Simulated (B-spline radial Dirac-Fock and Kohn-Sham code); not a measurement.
Mendelevium in charge state +4 (Md⁴⁺), configuration [Rn] 5f11. The calculation used Dirac–Fock ΔSCF energies in intermediate coupling of the two holes, Coulomb rates, valence shells as spectators (a B-spline radial atomic code).

A figure with this caption is to be made: «The Auger multiplet of an N4 hole with both final holes in O23, lines labelled by the leading pair of holes and J, as sticks. Kinetic energies count from the vacuum level; very weak lines are left out. Lines are named by their largest jj component, which in light atoms can differ from the customary names.» What will it show?

The strongest line is N4-O2O3 J=2 at 351.3 eV (59 % of the multiplet), followed by N4-O2O2 J=0 at 246.9 eV (22 %), N4-O3O3 J=2 at 456.2 eV (16 %), N4-O2O3 J=1 at 354.5 eV (1.9 %). The lines shown span 246.9 eV to 456.2 eV.

Here it is:

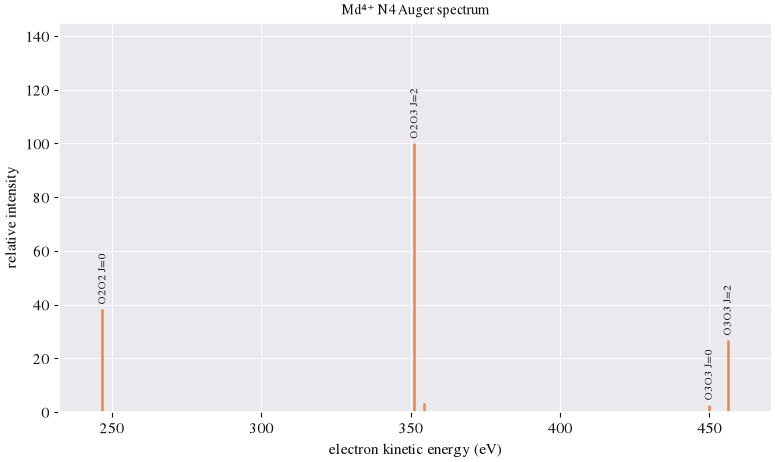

Time and hardware: the run behind this took 49 s on one thread of Intel Xeon 6975P-C (Granite Rapids). The host was shared with other jobs.
